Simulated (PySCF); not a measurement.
**Run report: C5H9NOS, NMR shielding calculation**

- system: C5H9NOS
- method: GIAO PBE0/pcSseg-1 NMR shielding, non-relativistic, gas phase (PySCF 2.14.0)

The geometry comes from this level: GFN2-xTB, MD frame at 625 fs, 200 K. It belongs to a series of runs on one base structure; here: MD frame at 625 fs, 200 K. Figures and captions count atoms from 1; the log counts them from 0 in places.

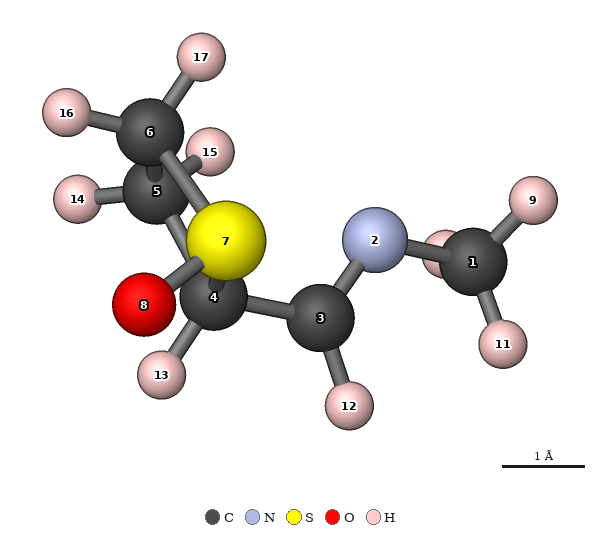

*The structure as given in the input (ball-and-stick view, seen at a tilt; atoms are numbered from 1 in the order of the input).*

Bond lengths as drawn: C–C 1.47 to 1.53 Å, C–H 1.08 to 1.15 Å, C–N 1.26 to 1.45 Å, C–S 1.86 to 1.97 Å and O–S 1.44 Å.

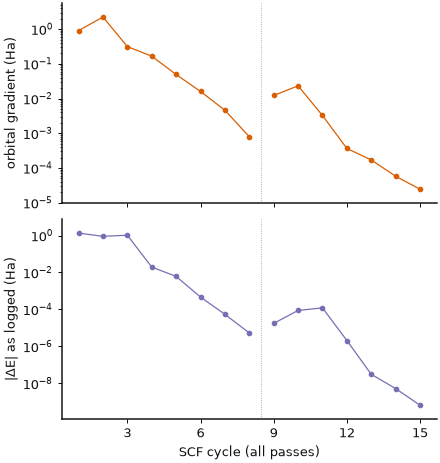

*Convergence of the self-consistent field: orbital gradient and size of the energy change against the SCF cycle. The dotted line marks the change from a coarse to the final integration grid.*

The first 8 cycles use a coarse grid, the final grid takes over at cycle 9, and the field converges after 15 cycles in all.

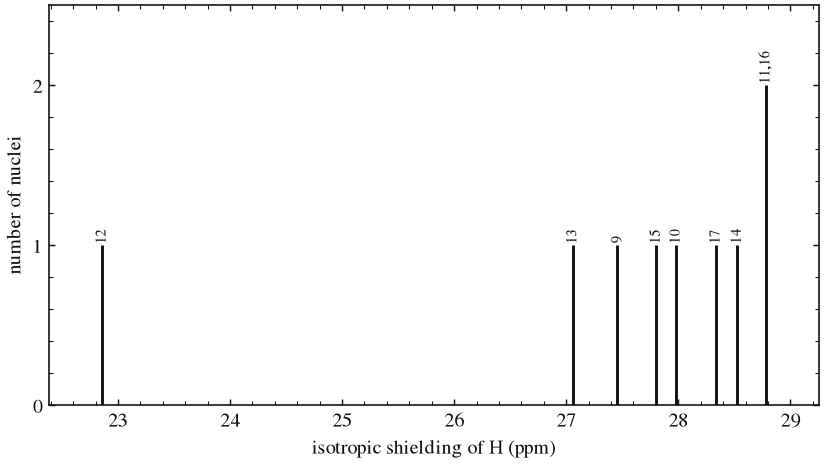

*Isotropic shieldings of the hydrogen nuclei in this fixed geometry, labelled by atom number; shielding grows to the right, so chemical shift grows to the left.*

The least shielded is H12 (22.9 ppm), the most shielded H16 (28.8 ppm).

The input that produced these results follows, with the program's output.

Input file
```
{"job": {"kind": "nmr", "xc": "PBE0", "basis": "pcSseg-1", "pop": false}, "charge": 0, "multiplicity": 1}
C      2.313800     0.471500     1.508000
N      0.914100     0.308800     1.169600
C      0.562500     0.190400    -0.032400
C     -0.860200     0.215000    -0.382200
C     -1.782500     0.894600     0.638300
C     -2.677600    -0.295400     0.986400
S     -1.746800    -1.513100    -0.075800
O     -2.520000    -1.657900    -1.276800
H      2.501800    -0.112500     2.400800
H      2.414200     1.543100     1.679600
H      2.957400     0.186600     0.687300
H      1.331600     0.152200    -0.863300
H     -1.036400     0.415400    -1.505200
H     -2.315400     1.807600     0.304900
H     -1.152300     1.238000     1.446000
H     -3.729900    -0.111000     0.785100
H     -2.543000    -0.600800     2.045800
```

The first line tells a small driver script what to run in PySCF; the rest is the geometry in Å.

Run as:
```bash
OMP_NUM_THREADS=1 python <driver script> task.json out
```

Log
```
coarse grid: 14784 points
cycle   1  E = -723.2105890902  dE =  1.359e+00  |g| = 9.052e-01  |ddm| = 3.906e+00
cycle   2  E = -722.3109407911  dE =  8.996e-01  |g| = 2.227e+00  |ddm| = 3.502e+00
cycle   3  E = -723.3476802721  dE = -1.037e+00  |g| = 3.138e-01  |ddm| = 3.007e+00
cycle   4  E = -723.3672789635  dE = -1.960e-02  |g| = 1.663e-01  |ddm| = 5.553e-01
cycle   5  E = -723.3734188728  dE = -6.140e-03  |g| = 4.935e-02  |ddm| = 1.845e-01
cycle   6  E = -723.3738882816  dE = -4.694e-04  |g| = 1.604e-02  |ddm| = 4.401e-02
cycle   7  E = -723.3739427260  dE = -5.444e-05  |g| = 4.626e-03  |ddm| = 1.824e-02
cycle   8  E = -723.3739480960  dE = -5.370e-06  |g| = 7.954e-04  |ddm| = 5.564e-03
final grid: 138336 points
cycle   9  E = -723.4336028242  dE = -1.757e-05  |g| = 1.228e-02  |ddm| = 3.514e-02
cycle  10  E = -723.4335142712  dE =  8.855e-05  |g| = 2.325e-02  |ddm| = 3.718e-02
cycle  11  E = -723.4336364688  dE = -1.222e-04  |g| = 3.263e-03  |ddm| = 2.710e-02
cycle  12  E = -723.4336385638  dE = -2.095e-06  |g| = 3.673e-04  |ddm| = 2.843e-03
cycle  13  E = -723.4336385950  dE = -3.113e-08  |g| = 1.711e-04  |ddm| = 5.519e-04
cycle  14  E = -723.4336386002  dE = -5.272e-09  |g| = 5.800e-05  |ddm| = 1.595e-04
cycle  15  E = -723.4336386009  dE = -6.619e-10  |g| = 2.457e-05  |ddm| = 7.269e-05
converged SCF energy = -723.4336386009

GIAO shielding tensors (ppm)
atom      isotropic    diamagn.    paramagn.     s11        s22        s33       span
  0 C      134.598     247.974    -113.376    108.888    118.658    176.249     67.361
  1 N     -118.474     329.214    -447.688   -505.135   -110.629    260.344    765.479
  2 C       20.561     253.871    -233.309    -81.621     38.796    104.508    186.129
  3 C       96.494     252.056    -155.562     28.145    116.909    144.429    116.284
  4 C      163.187     248.567     -85.380    144.776    162.333    182.453     37.677
  5 C      141.784     258.964    -117.180     97.382    142.240    185.731     88.348
  6 S       54.253    1051.700    -997.447   -169.858     44.931    287.685    457.544
  7 O      171.590     394.399    -222.809   -157.585    211.612    460.744    618.330
  8 H       27.456      28.366      -0.910     24.222     27.105     31.041      6.819
  9 H       27.979      28.419      -0.440     24.754     26.730     32.453      7.699
 10 H       28.772      29.846      -1.074     26.702     27.364     32.250      5.548
 11 H       22.857      31.689      -8.832     21.847     22.549     24.176      2.329
 12 H       27.058      31.263      -4.206     24.088     26.667     30.418      6.330
 13 H       28.525      30.087      -1.562     25.075     25.630     34.870      9.795
 14 H       27.802      31.829      -4.027     24.472     27.386     31.548      7.076
 15 H       28.789      29.611      -0.823     26.129     27.231     33.006      6.876
 16 H       28.336      29.771      -1.435     25.110     27.820     32.077      6.968
```

Summary

- outcome: converged
- total energy: −723.433639 hartree
- HOMO: −6.56 eV
- LUMO: −1.08 eV
- dipole moment: 3.30 D
- isotropic shielding, C: 20.6 to 163.2 ppm
- isotropic shielding, N: −118.5 ppm
- isotropic shielding, S: 54.3 ppm
- isotropic shielding, O: 171.6 ppm
- isotropic shielding, H: 22.9 to 28.8 ppm
- hardware: 1 CPU thread, shared host
- wall time: 44 s
- peak memory: 0.9 GiB

Hardware used: one thread of AMD EPYC. The machine was shared with other jobs.
